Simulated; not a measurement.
# NaLi+ (doublet): energies up the ladder

Wanted for NaLi+ (doublet): energies up the ladder. Charge +1. Spin multiplicity 2.

Program: an electronic-structure code. Level of theory: the levels named in each step. These are calculated values, not measurements.

8 further runs of the same task are left out: 8 for a known fault of the program.

## 1. The structure to begin with

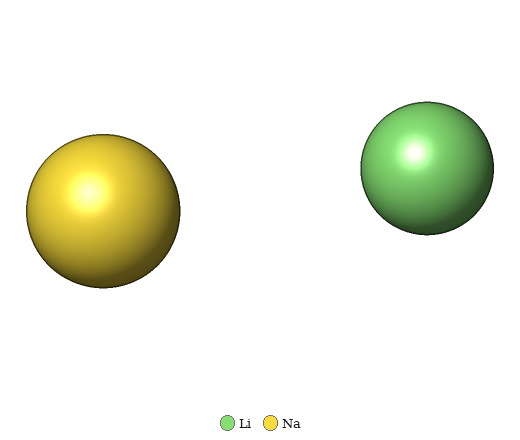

Start, viewed from a chosen angle; lithium green, sodium yellow.

As a file:

```xyz
2

Li    0.0000    0.0000   -0.5796
Na    0.0000    0.0000    3.1153
```

## 2. Single point, wB97M-V/def2-TZVPP

input.yaml

```yaml
crystal:
  periodic: [false, false, false]
  atoms:
    - { symbol: Li, position_ang: [0.0, 0.0, -0.57961218] }
    - { symbol: Na, position_ang: [0.0, 0.0, 3.11529218] }
magnetization:
  spin_polarized: true
  initial_magnetization: 1
total_charge: 1
basis:
  gaussian: { orbitals: def2-TZVPP }
hamiltonian:
  xc: { name: wB97M-V }
```

Launch:

```bash
dft run input.yaml --threads 1 --pin off --max-ram 2560MiB --backend cpu --events-out ev --progress --plain --runs-dir out
```

Output:

```text
Warning: RAYON_NUM_THREADS=1 ignored (pool sized by the plan → 1); use --threads N
Engine: dft, aarch64-unknown-linux-gnu
Functional definition: wB97M-V
  parameter omega = 0.3/bohr
  parameter cx = 0.15
  parameter cx01 = 1.007
  parameter cx10 = 0.259
  parameter css00 = 0.443
  parameter css04 = -1.437
  parameter css10 = -4.535
  parameter css20 = -3.390
  parameter css43 = 4.278
  parameter cos00 = 1.000
  parameter cos10 = 1.358
  parameter cos20 = 2.924
  parameter cos21 = -8.812
  parameter cos60 = -1.390
  parameter cos61 = 9.142
  parameter b = 6.0
  parameter c = 0.01
  gx(w, u) = 1 - cx + cx01*u + cx10*w
  gss(w, u) = css00 + css04*u^4 + css10*w + css20*w^2 + css43*w^4*u^3
  gos(w, u) = cos00 + cos10*w + (cos20 + cos21*u)*w^2 + (cos60 + cos61*u)*w^6
  exchange = spin_sum(e_x_unif_sr(omega)*gx(b97_w, b97_u_x)) + cx*exact_x_sr(omega) + exact_x_lr(omega)
  correlation = spin_sum(e_c_pw_mod_same_spin*gss(b97_w, b97_u_same))
      + integral(e_c_pw_mod_opposite_spin*gos(b97_w_opposite, b97_u_opposite)) + vv10(b, c)
422 factors; their error is unknown
189 factors; integrals over basis functions are off by at most 8.3e-5 eV
mean field evaluation 1: about -4614.1323 eV, gradient 2.0e0 eV
mean field evaluation 2: about -4614.1820 eV, gradient 6.9e-1 eV
mean field evaluation 4: about -4614.1904 eV, gradient 8.1e-2 eV
mean field evaluation 8: about -4614.2062 eV, gradient 5.5e-3 eV
mean field evaluation 16: about -4614.2062 eV, gradient 3.8e-5 eV
mean field -4614.20617225 eV, -169.5689492088 hartree, gradient 3.8e-5 eV, S^2 0.750061; 0 other end points of the search recorded, 0 dependent functions left out
reference -4614.20621648 eV, -169.5689508342 hartree; 7, 6 occupied and 44, 45 virtual orbitals, 422 factors
Total energy: -4614.20621648 eV, -169.5689508342 hartree
```

Wall time 8.4 s (1 thread of Arm Neoverse N1, shared host); peak memory 0.23 GiB.

## 3. Single point, B2PLYP/def2-TZVPP

Edit input.yaml of step 2 so:

```diff
@@ -12,2 +12,2 @@
 hamiltonian:
-  xc: { name: wB97M-V }
+  xc: { name: B2PLYP }
```

Launch:

```bash
dft run input.yaml --threads 1 --pin off --max-ram 2560MiB --backend cpu --events-out ev --progress --plain --runs-dir out
```

Output, shortened:

```text
Warning: RAYON_NUM_THREADS=1 ignored (pool sized by the plan → 1); use --threads N
[...]
Functional definition: B2PLYP
[...]
435 factors; integrals over basis functions are off by at most 6.8e-4 eV
[...]
mean field -4611.53966411 eV, -169.4709568423 hartree, gradient 1.7e-6 eV, S^2 0.750010; 0 other end points of the search recorded, 0 dependent functions left out
1 core orbitals not correlated: weight in the atoms' cores, before any rotation towards them, 1.000 or more for the frozen orbitals, at most 0.000 for the correlated occupied ones
reference -4611.53983979 eV, -169.4709632984 hartree; 6, 5 occupied and 44, 45 virtual orbitals, 435 factors
second order -5.83209438 eV of doubles, -0.00000000 eV of singles
Total energy: -4613.11450528 eV, -169.5288311876 hartree
```

It took 2.4 s on 1 thread of Arm Neoverse N1, shared host; peak memory 0.1 GiB.

## 4. Single point, LDA/def2-TZVPP

Edit input.yaml of step 3 so:

```diff
@@ -12,2 +12,2 @@
 hamiltonian:
-  xc: { name: B2PLYP }
+  xc: lda
```

Launch:

```bash
dft run input.yaml --threads 1 --pin off --max-ram 2560MiB --backend cpu --events-out ev --progress --plain --runs-dir out
```

Output:

```text
Warning: RAYON_NUM_THREADS=1 ignored (pool sized by the plan → 1); use --threads N
[... 1 set-up line as earlier in the session ...]
Functional definition: SPW92
  exchange = slater_x
  correlation = pw_c
422 factors; their error is unknown
mean field evaluation 1: about -4588.1376 eV, gradient 4.1e0 eV
mean field evaluation 2: about -4588.1549 eV, gradient 3.1e0 eV
mean field evaluation 4: about -4588.1761 eV, gradient 2.4e-2 eV
mean field evaluation 8: about -4588.1703 eV, gradient 6.5e-4 eV
mean field -4588.17029956 eV, -168.6121485352 hartree, gradient 8.0e-5 eV, S^2 0.750022; 0 other end points of the search recorded, 0 dependent functions left out
reference -4588.17036045 eV, -168.6121507731 hartree; 7, 6 occupied and 44, 45 virtual orbitals, 422 factors
Total energy: -4588.17036045 eV, -168.6121507731 hartree
```

It took 0.84 s on 1 thread of Arm Neoverse N1, shared host; peak memory 0.09 GiB.

## 5. Single point, CCSD(T)/def2-TZVPP

Edit input.yaml of step 4 so:

```diff
@@ -11,3 +11,5 @@
   gaussian: { orbitals: def2-TZVPP }
-hamiltonian:
-  xc: lda
+correlation:
+  method: ccsd_t
+scf:
+  omitted_lower_state_checks: [cluster_reference]
```

Launch:

```bash
dft run input.yaml --threads 1 --pin off --max-ram 2560MiB --backend cpu --events-out ev --progress --plain --runs-dir out
```

Output, shortened:

```text
Warning: RAYON_NUM_THREADS=1 ignored (pool sized by the plan → 1); use --threads N
[...]
Functional definition: HF
[...]
435 factors; integrals over basis functions are off by at most 6.8e-4 eV
[...]
mean field -4602.40777236 eV, -169.1353660104 hartree, gradient 1.8e-6 eV, S^2 0.750015; 0 other end points of the search recorded, 0 dependent functions left out
1 core orbitals not correlated: weight in the atoms' cores, before any rotation towards them, 1.000 or more for the frozen orbitals, at most 0.000 for the correlated occupied ones
reference -4602.40777236 eV, -169.1353660104 hartree; 6, 5 occupied and 44, 45 virtual orbitals, 435 factors
second order -5.21370398 eV of doubles, -0.00000000 eV of singles
cycle   1  -5.40684379 eV  change   -1.9e-1 eV  update   2.6e-2
[...]
cycle   8  -5.47031255 eV  change    1.1e-5 eV  update   1.2e-5
perturbative correction -0.05534390 eV, -0.0020338508 hartree
Total energy: -4607.93342881 eV, -169.3384301393 hartree
Checks for a lower state left out: cluster_reference
```

Wall time 2 s (1 thread of Arm Neoverse N1, shared host); peak memory 0.14 GiB.

## 6. Single point, CCSD(T)/def2-QZVPP

Edit input.yaml of step 5 so:

```diff
@@ -10,3 +10,3 @@
 basis:
-  gaussian: { orbitals: def2-TZVPP }
+  gaussian: { orbitals: def2-QZVPP.json }
 correlation:
```

Launch:

```bash
dft run input.yaml --threads 1 --pin off --max-ram 2560MiB --backend cpu --events-out ev --progress --plain --runs-dir out
```

Output, shortened:

```text
Warning: RAYON_NUM_THREADS=1 ignored (pool sized by the plan → 1); use --threads N
[...]
[... 1 set-up line as earlier in the session ...]
[...]
562 factors; integrals over basis functions are off by at most 8.9e-4 eV
[...]
mean field -4602.61436930 eV, -169.1429583078 hartree, gradient 1.4e-6 eV, S^2 0.750016; 0 other end points of the search recorded, 0 dependent functions left out
1 core orbitals not correlated: weight in the atoms' cores, before any rotation towards them, 1.000 or more for the frozen orbitals, at most 0.000 for the correlated occupied ones
reference -4602.61436930 eV, -169.1429583078 hartree; 6, 5 occupied and 86, 87 virtual orbitals, 562 factors
second order -5.84834165 eV of doubles, -0.00000000 eV of singles
cycle   1  -6.11282290 eV  change   -2.6e-1 eV  update   2.3e-2
[...]
cycle   9  -6.17301760 eV  change   -8.0e-6 eV  update   4.5e-6
perturbative correction -0.07112774 eV, -0.0026138963 hartree
Total energy: -4608.85851464 eV, -169.3724264166 hartree
Checks for a lower state left out: cluster_reference
```

It took 7.4 s on 1 thread of Arm Neoverse N1, shared host; peak memory 0.42 GiB.

## 7. Extrapolation to the basis-set limit

CCSD(T)/CBS estimate, frozen core: CCSD(T) correlation extrapolated, from def2-TZVPP and def2-QZVPP: mean field -4602.6428 eV, total -4609.4192 eV. The exponents are 7.88 (mean field) and 2.97 (correlation).

## 8. Total energies

```
             level  energy (eV)  CPU time
wB97M-V/def2-TZVPP   -4614.2062     8.4 s
 B2PLYP/def2-TZVPP   -4613.1145     2.4 s
    LDA/def2-TZVPP   -4588.1704    0.82 s
CCSD(T)/def2-TZVPP   -4607.9334       2 s
CCSD(T)/def2-QZVPP   -4608.8585     7.4 s
       CCSD(T)/CBS   -4609.4192         -
```

## 9. Summary of results

```
             quantity         value
energy at CCSD(T)/CBS  -4609.419 eV
```

**Reading.** These totals serve in differences with atoms or fragments at the same level; alone they don't rank the methods.
